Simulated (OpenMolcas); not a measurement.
## NBrO: single-point calculation (part 2 of 2)

The same run, continued: NBrO (nitrosyl bromide); CASSCF/ANO-RCC-VDZ, DKH2 (OpenMolcas 26.06). The geometry comes from this level: GFN2-xTB.

Geometry of the input (Å):
```
O  0.9407  -0.6385  0.4488
N  -0.0748  -0.5821  -0.1035
Br -0.8660  1.2206  -0.3453
```

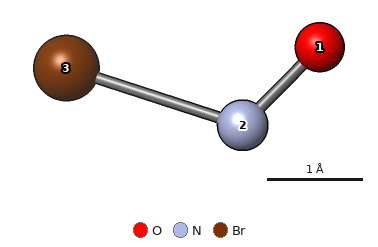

**Figure 1.** The structure as given in the input (ball-and-stick view, seen at a tilt; atoms are numbered from 1 in the order of the input).

The program's output, continued:
```
++    Natural Bond Order analysis
      ---------------------------
      Based on LoProp computed density
      -------------------------------------------------------------------------------------
      Atom A       Atom B       Bond Order
      -------------------------------------------------------------------------------------
      NBO located      0.998 non-bonded electrons on atom O1
      NBO located      0.996 non-bonded electrons on atom N2
      NBO located      0.947 non-bonded electrons on atom BR3
      NBO located      0.984 non-bonded electrons on atom BR3
      NBO located      0.992 non-bonded electrons on atom BR3
      NBO located      1.000 non-bonded electrons on atom BR3
      NBO located      1.000 non-bonded electrons on atom BR3
      NBO located      1.000 non-bonded electrons on atom BR3
      NBO located      1.000 non-bonded electrons on atom BR3
      NBO located      1.000 non-bonded electrons on atom BR3
      NBO located      1.000 non-bonded electrons on atom BR3
      NBO located      1.000 non-bonded electrons on atom BR3
      NBO located      1.000 non-bonded electrons on atom BR3
      NBO located      1.000 non-bonded electrons on atom BR3
      NBO located      1.000 non-bonded electrons on atom BR3
      NBO located      1.000 non-bonded electrons on atom BR3
      NBO located      1.000 non-bonded electrons on atom BR3
      NBO located      1.000 non-bonded electrons on atom BR3
      The remaining    7.285 electrons are to be considered as diffuse
--

--

      Average orbitals are written to the RASORB file
      Natural orbitals for root   1 are written to the RASORB.1 file
      Spin density orbitals for root   1 are written to the SPDORB.1 file

--- Stop Module: rasscf /rc=_RC_ALL_IS_WELL_ ---
--- Module rasscf spent 7 seconds ---

>>> COPY step2.RunFile RUNFIL1

>>> COPY step2.RasOrb INPORB

--- Start Module: gateway ---

                                              &GATEWAY

                       available to each process: 1.9 GB of memory, 1 thread

++    Symmetry information:
      ---------------------

                    Character Table for C1

                             E
                    a        1  x, y, xy, Rz, z, xz, Ry, yz, Rx, I
--

++    Basis set information:
      ----------------------

      Basis set label: O.ANO-RCC...3S2P.

      Electronic valence basis set:
      ------------------
      Associated Effective Charge   8.000000 au
      Associated Actual Charge      8.000000 au
      Nuclear Model: Point charge

      Shell  nPrim  nBasis  Cartesian Spherical Contaminant
         s      14       3        X
         p       9       2        X

      Basis set label: N.ANO-RCC...3S2P.

      Electronic valence basis set:
      ------------------
      Associated Effective Charge   7.000000 au
      Associated Actual Charge      7.000000 au
      Nuclear Model: Point charge

      Shell  nPrim  nBasis  Cartesian Spherical Contaminant
         s      14       3        X
         p       9       2        X

      Basis set label: BR.ANO-RCC...5S4P1D.

      Electronic valence basis set:
      ------------------
      Associated Effective Charge  35.000000 au
      Associated Actual Charge     35.000000 au
      Nuclear Model: Point charge

      Shell  nPrim  nBasis  Cartesian Spherical Contaminant
         s      20       5        X
         p      17       4        X
         d      11       1                 X
--

++    Molecular structure info:
      -------------------------

                    ************************************************
                    **** Cartesian Coordinates / bohr, angstrom ****
                    ************************************************

     Center  Label                x              y              z                     x              y              z
        1      O1               1.777703      -1.206647       0.848166              0.940720      -0.638530       0.448830
        2      N2              -0.141276      -1.099953      -0.195587             -0.074760      -0.582070      -0.103500
        3      BR3             -1.636427       2.306600      -0.652579             -0.865960       1.220600      -0.345330

                    ***************************************
                    *    InterNuclear Distances / bohr    *
                    ***************************************

               1 O1            2 N2            3 BR3
    1 O1       0.000000
    2 N2       2.187072        0.000000
    3 BR3      5.123614        3.748189        0.000000

                    *******************************************
                    *    InterNuclear Distances / angstrom    *
                    *******************************************

               1 O1            2 N2            3 BR3
    1 O1       0.000000
    2 N2       1.157349        0.000000
    3 BR3      2.711300        1.983456        0.000000
--

            Nuclear Potential Energy            145.61883580 au

--- Stop Module: gateway /rc=_RC_ALL_IS_WELL_ ---
--- Module gateway spent 2 seconds ---

--- Start Module: seward ---

                                              &SEWARD

                       available to each process: 1.9 GB of memory, 1 thread

               SEWARD will generate:
                  Multipole Moment integrals up to order  2
                  Kinetic Energy integrals
                  Nuclear Attraction integrals (point charge)
                  One-Electron Hamiltonian integrals
                  Velocity integrals
                  Relativistic Douglas-Kroll-Hess integrals:
                    - Parametrization         : EXP
                    - DKH order of Hamiltonian: 2
                    - DKH order of Properties : 0
                         - multipole moment operators
                         - electric potential operators
                         - contact operators
                  Orbital angular momentum around ( -0.9428   1.3527  -0.3734 )
                  Velocity quadrupole around ( -0.9428   1.3527  -0.3734 )
                  Atomic mean-field integrals
                  RI decomposed two-electron repulsion integrals stored Cholesky style
                   - acCD auxiliary basis
                   - CD Threshold:   1.00E-04

                   Integrals are discarded if absolute value <: 1.00E-14
                   Integral cutoff threshold is set to       <: 1.00E-16

            Nuclear Potential Energy            145.61883580 au

      Basis set specifications :
      Symmetry species         a
      Basis functions           40

--- Stop Module: seward /rc=_RC_ALL_IS_WELL_ ---
--- Module seward spent 1 second ---

>>> COPY step2.RunFile RUNFIL2

--- Start Module: expbas ---

                                              &EXPBAS

                       available to each process: 1.9 GB of memory, 1 thread

 Header on input orbitals file:
* RASSCF average (pseudo-natural) orbitals

 Information from input runfile
           Number of symmetries    1
      Number of basis functions   28

 Information from expanded basis set runfile
           Number of symmetries    1
      Number of basis functions   40
 New orbitals have been built in file EXPORB
--- Stop Module: expbas /rc=_RC_ALL_IS_WELL_ ---

--- Start Module: rasscf ---

                                              &RASSCF

                       available to each process: 1.9 GB of memory, 1 thread

      Header of the ONEINT file:
      --------------------------

      OrdInt status: non-squared

      Cartesian coordinates in angstrom:
      -----------------------------------------------------
      No.  Label        X            Y            Z
      -----------------------------------------------------
       1   O1         0.94072000  -0.63853000   0.44883000
       2   N2        -0.07476000  -0.58207000  -0.10350000
       3   BR3       -0.86596000   1.22060000  -0.34533000
      -----------------------------------------------------
      Nuclear repulsion energy =  145.61883580

++    Wave function specifications:
      -----------------------------

      Number of closed shell electrons          32
      Number of electrons in active shells      18
      Max number of holes in RAS1 space          0
      Max nr of electrons in RAS3 space          0
      Number of inactive orbitals               16
      Number of active orbitals                 12
      Number of secondary orbitals              12
      Spin quantum number                      0.0
      State symmetry                             1
--

++    Orbital specifications:
      -----------------------

      Symmetry species                           1
                                                 a
      Frozen orbitals                            0
      Inactive orbitals                         16
      Active orbitals                           12
      RAS1 orbitals                              0
      RAS2 orbitals                             12
      RAS3 orbitals                              0
      Secondary orbitals                        12
      Deleted orbitals                           0
      Number of basis functions                 40
--

++    CI expansion specifications:
      ----------------------------

      Number of CSFs                         15730
      Number of spin combinations            24310
      Number of determinants                 48400
      Number of root(s) required                 1
      Root chosen for geometry opt.              1
      CI root used                               1

      highest root included in the CI            1
      max. size of the explicit Hamiltonian    200
--

++    Optimization specifications:
      ----------------------------

      RASSCF algorithm: LK RI/DF
      Maximum number of macro iterations       200
      Maximum number of SX iterations          100
      Threshold for RASSCF energy            1.000E-08
      Threshold for max MO rotation          1.000E-01
      Threshold for max BLB element          1.000E-04
      Level shift parameter                  5.000E-01
      Make Quasi-Newton update
--

      The MO-coefficients are taken from the file:
      step2.ExpOrb
      Title:Basis set expanded orbital file EXPORB

      Total molecular charge    0.00

      ************************************************************************************************************************
      *                                            Wave function control section                                             *
      ************************************************************************************************************************

                                         RASSCF iterations: Energy and convergence statistics
                                         ----------------------------------------------------

          iter iter root      energy       change     param      element    value   shift minimum  type update hh:mm:ss
 Nr of preliminary CI iterations:   6
      Total energies have been shifted. Add                -2000.00 au
        1   1   61    1  -733.59527085    0.00E+00  -1.14E-01*  21  29 1  2.84E-01*  0.00   0.00    SX    NO    0:00:01
        2   5   11    1  -733.71943685   -1.24E-01* -3.82E-02   21  29 1  6.26E-02*  0.00   0.00    SX    NO    0:00:01
        3   3   11    1  -733.72613500   -6.70E-03*  1.56E-02   21  29 1  1.24E-02*  0.00   0.00    SX    NO    0:00:00
        4   3   10    1  -733.72661419   -4.79E-04* -7.54E-03   21  29 1  2.65E-03*  0.00   0.00    SX    NO    0:00:00
        5   4    9    1  -733.72666615   -5.20E-05* -3.42E-03   21  30 1 -6.84E-04*  0.00   1.46    LS   YES    0:00:00
        6   4    9    1  -733.72667289   -6.73E-06*  1.82E-03   22  32 1 -5.08E-04*  0.00   1.15    QN   YES    0:00:00
        7   4    8    1  -733.72667462   -1.73E-06* -5.28E-04   21  29 1 -1.80E-04*  0.00   1.07    QN   YES    0:00:00
        8   4    6    1  -733.72667477   -1.55E-07* -8.42E-05   21  30 1  2.86E-05   0.00   1.16    QN   YES    0:00:00
        9   2    5    1  -733.72667478   -1.18E-08*  1.68E-05   21  29 1  6.25E-06   0.00   1.02    QN   YES    0:00:00
       10   1    4    1  -733.72667478   -1.13E-09  -3.85E-06   21  29 1  1.99E-06   0.00   1.01    QN   YES    0:00:00
      Convergence after 10 iterations
       11   1    4    1  -733.72667478   -1.14E-11  -3.85E-06   17  29 1 -3.40E-07   0.00   1.01    QN   YES    0:00:00

      ************************************************************************************************************************
                                                      Wave function printout:
                       occupation of active orbitals, and spin coupling of open shells (u,d: Spin up or down)
      ************************************************************************************************************************

      Note: transformation to natural orbitals
      has been made, which may change the order of the CSFs.

      printout of CI-coefficients larger than  0.05 for root  1
      energy=   -2733.726675
      conf/sym  111111111111     Coeff  Weight
             1  222222222000  -0.93615 0.87638
            15  2222222udud0  -0.05720 0.00327
            20  2222222uudd0   0.08070 0.00651
            31  222222220020   0.18723 0.03505
          1436  222220222200   0.15240 0.02322
          1556  2222ud222u0d  -0.06431 0.00414
          1647  222u2d222ud0   0.07803 0.00609
          2121  222202222002   0.05416 0.00293
          3651  2222uu222d0d  -0.06859 0.00470
          3746  222u2u222dd0   0.07051 0.00497
          4186  222uu22220dd   0.05359 0.00287

      Natural orbitals and occupation numbers for root  1
      sym 1:   1.997839   1.999641   1.990908   1.969645   1.971134   1.918307   1.999588   1.985399   1.905892   0.104896
               0.124983   0.031769

      ************************************************************************************************************************
      *                                                    Final results                                                     *
      ************************************************************************************************************************

++    Final optimization conditions:
      ------------------------------

      Average CI energy                           -2733.72667478
      RASSCF energy for state  1                  -2733.72667478
      Super-CI energy                                -0.00000000
      RASSCF energy change                            0.00000000
      Max change in MO coefficients              -7.001E-06
      Max non-diagonal density matrix element    -3.845E-06
      Maximum BLB matrix element                 -3.395E-07
      (orbital pair  17,  29 in symmetry   1)
      Norm of electronic gradient            7.798E-07
--

      Final state energy(ies):
      ------------------------

::    RASSCF root number  1 Total energy:  -2733.72667478
      Von Neumann Entropy (Root   1) =  0.75349

      Mulliken population analysis for root number:  1
      -----------------------------------------------

++    Molecular charges:
      ------------------

      Mulliken charges per centre
      ---------------------------

                O1      N2      BR3
      Total    8.0521  6.9339 35.0140

      N-E     -0.0521  0.0661 -0.0140

      Total electronic charge=   50.000000

      Total            charge=   -0.000000
--

      Expectation values of various properties for root number:  1
      -----------------------------------------------------------

++    Molecular properties:
      ---------------------

      Charge (e):
                      =   -0.0000
      Dipole Moment (debye):
      Origin of the operator (angstrom)=   -0.4989    0.7158   -0.1976
                   X=  7.4783E-01               Y= -8.3187E-01               Z=  3.2204E-01           Total=  1.1640E+00
      Quadrupole Moment (debye*angstrom):
      Origin of the operator (angstrom)=   -0.4989    0.7158   -0.1976
                  XX= -2.9842E+01              XY= -6.4370E-01              XZ= -8.3662E-01              YY= -2.8962E+01
                  YZ= -4.0924E-01              ZZ= -2.8950E+01
      In traceless form (debye*angstrom)
                  XX= -8.8616E-01              XY= -9.6555E-01              XZ= -1.2549E+00              YY=  4.3415E-01
                  YZ= -6.1386E-01              ZZ=  4.5200E-01
--

      LoProp population analysis for root number:  1
      -----------------------------------------------

++    LoProp analysis:
      ----------------

++    Static properties:
      ------------------

      LoProp Charges per center

                   O1       N2       BR3
      Nuclear      8.0000   7.0000  35.0000
      Electronic  -8.0251  -6.8822 -35.0927

      Total       -0.0251   0.1178  -0.0927
--

      Natural Bond Order analysis for root number:  1

++    Natural Bond Order analysis
      ---------------------------
      Based on LoProp computed density
      -------------------------------------------------------------------------------------
      Atom A       Atom B       Bond Order
      -------------------------------------------------------------------------------------
      NBO located      0.999 non-bonded electrons on atom O1
      NBO located      0.996 non-bonded electrons on atom N2
      NBO located      0.959 non-bonded electrons on atom BR3
      NBO located      0.973 non-bonded electrons on atom BR3
      NBO located      0.993 non-bonded electrons on atom BR3
      NBO located      0.999 non-bonded electrons on atom BR3
      NBO located      1.000 non-bonded electrons on atom BR3
      NBO located      1.000 non-bonded electrons on atom BR3
      NBO located      1.000 non-bonded electrons on atom BR3
      NBO located      1.000 non-bonded electrons on atom BR3
      NBO located      1.000 non-bonded electrons on atom BR3
      NBO located      1.000 non-bonded electrons on atom BR3
      NBO located      1.000 non-bonded electrons on atom BR3
      NBO located      1.000 non-bonded electrons on atom BR3
      NBO located      1.000 non-bonded electrons on atom BR3
      NBO located      1.000 non-bonded electrons on atom BR3
      NBO located      1.000 non-bonded electrons on atom BR3
      NBO located      1.000 non-bonded electrons on atom BR3
      The remaining    7.034 electrons are to be considered as diffuse
--

--

      Average orbitals are written to the RASORB file
      Natural orbitals for root   1 are written to the RASORB.1 file
      Spin density orbitals for root   1 are written to the SPDORB.1 file

--- Stop Module: rasscf /rc=_RC_ALL_IS_WELL_ ---
--- Module rasscf spent 11 seconds ---

.##################.
.# Happy landing! #.
.##################.

    Timing: Wall=24.06 User=21.97 System=2.07
```

Results in brief:

| quantity | value |
| --- | --- |
| outcome | converged |
| total energy | −2733.726675 hartree |
| CASSCF energy | −2733.726675 hartree |
| basis functions | 40 |
| wall time | 24 s |
| peak memory | 0.38 GiB |

Notes:

Also noted for this run: an active orbital is nearly full or empty.

Hardware: one thread of Arm Neoverse V1. The host was shared with other jobs.
